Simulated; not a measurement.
CH7AlSiTe: several calculations on one system

## 1. Relaxation

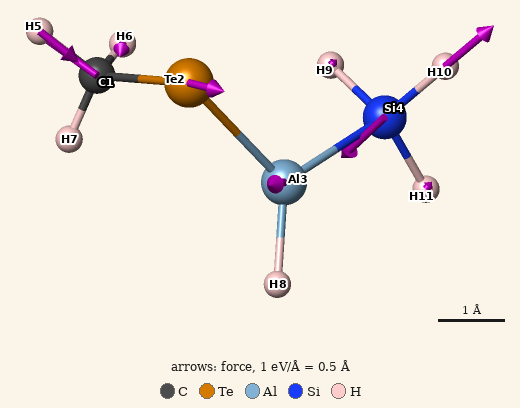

Starting geometry of CH7AlSiTe with the computed forces as purple arrows. The picture is a ball-and-stick view, seen at a tilt.

The run was meant to prepare an end point of a later path (torsion) calculation, from a guessed geometry; whether the relaxed structure still is that end point isn't judged here.

Computed with an electronic-structure code, RKS CAM-B3LYP-D4/def2-SVP. Settings: no spin polarisation; force threshold 0.015 eV/Å; at most 40 steps.

### Is this structure relaxed? If not, where do the atoms go?

It isn't relaxed: the largest force vector, on C1, is 2.97 eV/Å. The final displacements have little in common with the starting forces (cosine between the two patterns 0.00). Te2 moves most after the best rigid fit: 1.50 Å. Largest moves by element: Te 1.50 Å, H 1.43 Å, Al 0.47 Å, Si 0.43 Å, C 0.33 Å. Near-neighbour distances that change, for instance: Te2–Al3 2.612 → 2.508 Å, Si4–H10 1.393 → 1.494 Å, Al3–Si4 2.355 → 2.447 Å, C1–Te2 2.082 → 2.171 Å. Bond angles that change, for instance: C1–Te2–Al3 88.9° → 98.8°, Al3–Si4–H9 105.0° → 112.9°, H5–C1–H6 103.5° → 109.6°. Among other motions, groups turn about Te2–Al3 by about 85°, Al3–Si4 by about 45°, C1–Te2 by about 35°. After 15 geometry steps the energy has fallen by 70.6 kJ/mol. Largest force component: 2.3 eV/Å at the start, 0.015 eV/Å at the end. Cost: 76 s on 2 threads of Arm Neoverse V1 (shared host), peak memory 0.34 GiB.

## 2. Relaxation

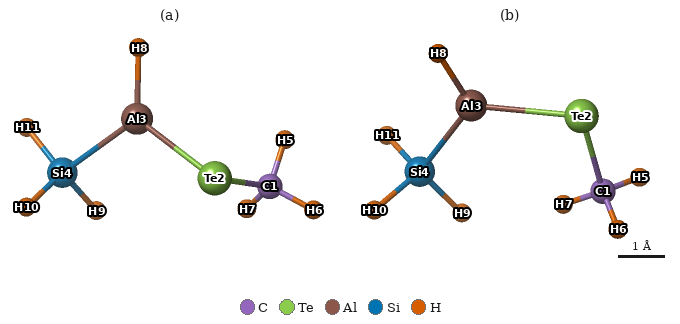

The structure of CH7AlSiTe before (left) and after (right) a relaxation, at one scale.

The picture is a ball-and-stick view, seen at a tilt.

The run was meant to prepare an end point of a later path (torsion) calculation, from a guessed geometry; whether the relaxed structure still is that end point isn't judged here.

Method: RKS CAM-B3LYP-D4/def2-SVP. Settings: no spin polarisation; force threshold 0.015 eV/Å; at most 40 steps.

Summarise the run.

The energy falls by 17.3 kcal/mol in 23 geometry steps. The largest force component goes from 2.2 to 0.0085 eV/Å. The largest move after the best rigid fit is that of Te2, 1.61 Å. Largest moves by element: Te 1.61 Å, H 1.45 Å, Al 0.48 Å, Si 0.39 Å, C 0.29 Å. Among the contacts that change: Te2–Al3 2.612 → 2.507 Å, Si4–H10 1.393 → 1.494 Å, Al3–Si4 2.355 → 2.446 Å, C1–Te2 2.082 → 2.171 Å. Among the angles between lasting bonds that change: C1–Te2–Al3 88.9° → 99.2°, Al3–Si4–H9 105.0° → 113.0°, H5–C1–H6 103.5° → 110.0°. Among other motions, groups turn about Te2–Al3 by about 85°, C1–Te2 by about 65°, Al3–Si4 by about 50°.

## 3. Path

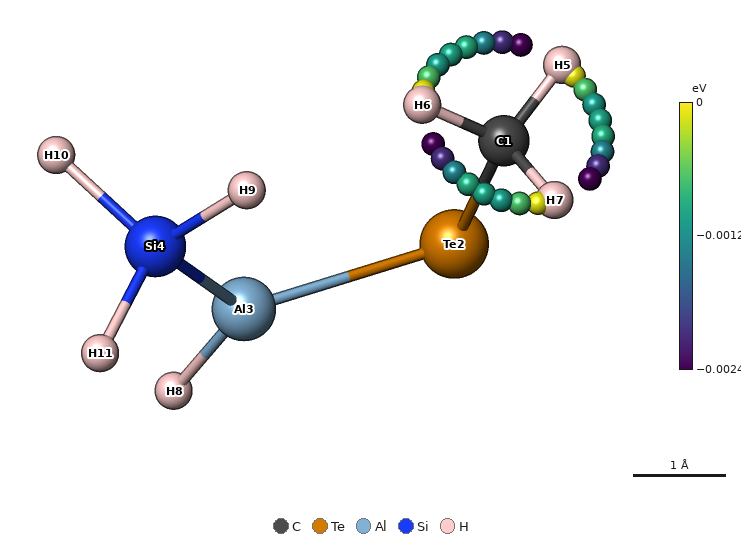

A nudged-elastic-band calculation for CH7AlSiTe. Images are numbered from 0 (start) to 8 (end). The start is drawn whole; smaller spheres mark the moving atoms (H) in the later images, joined by lines and coloured by the energy of the image relative to the start. A ball-and-stick model, seen from a free direction.

Level of theory: RKS CAM-B3LYP-D4/def2-SVP.

Input
```yaml
crystal:
  periodic: [false, false, false]
  atoms:
    - { symbol: C, position_ang: [-0.967295, 1.937222, 0.513661] }
    - { symbol: Te, position_ang: [0.037732, 1.047824, 2.220171] }
    - { symbol: Al, position_ang: [0.889396, -1.038498, 1.118656] }
    - { symbol: Si, position_ang: [0.505207, -1.48681, -1.256526] }
    - { symbol: H, position_ang: [-0.866571, 3.024844, 0.60462] }
    - { symbol: H, position_ang: [-0.505692, 1.603073, -0.421324] }
    - { symbol: H, position_ang: [-2.026654, 1.658157, 0.530355] }
    - { symbol: H, position_ang: [1.699039, -2.013754, 2.063854] }
    - { symbol: H, position_ang: [-0.491487, -0.560863, -1.868628] }
    - { symbol: H, position_ang: [1.779091, -1.34646, -2.023878] }
    - { symbol: H, position_ang: [0.012635, -2.881637, -1.460261] }
basis:
  gaussian: { orbitals: def2-SVP }
hamiltonian:
  xc: cam_b3lyp
  dispersion: d4
neb:
  order_check: false
  images: 7
  f_tol: 0.05
  max_iterations: 54
  initial_path: idpp
  final_atoms:
    - { symbol: C, position_ang: [-0.87968354, 2.00295419, 0.4939574] }
    - { symbol: Te, position_ang: [0.17037033, 1.11766509, 2.17475896] }
    - { symbol: Al, position_ang: [0.91820145, -1.02120446, 1.10139858] }
    - { symbol: Si, position_ang: [0.39605587, -1.56232806, -1.22655582] }
    - { symbol: H, position_ang: [-1.90818285, 2.21617784, 0.80697981] }
    - { symbol: H, position_ang: [-0.37088315, 2.93393599, 0.21888515] }
    - { symbol: H, position_ang: [-0.88671191, 1.31613371, -0.359334] }
    - { symbol: H, position_ang: [1.75342721, -1.97747532, 2.04464117] }
    - { symbol: H, position_ang: [-0.52133519, -0.57281918, -1.86381473] }
    - { symbol: H, position_ang: [1.64497295, -1.60543688, -2.04454546] }
    - { symbol: H, position_ang: [-0.25083017, -2.90450491, -1.32567105] }
```

Run as
```bash
dft run input.yaml --threads 2 --pin off --max-ram 3072MiB --backend cpu --events-out ev --progress --plain --runs-dir out
```

> What moves, how far, and at what cost in energy?

The motion is a rotation about the C1–Te2 bond by about 90°. No bond forms or breaks between the ends. No barrier shows: the energy is highest at the start, and the end lies 0.002 eV below the start. The band converged in 4 iterations. The largest component of the band force went from 0.24 to 0.039 eV/Å.

Cost: 2.5 min on 2 threads of Arm Neoverse V1, with other jobs on the host, peak memory 0.34 GiB.
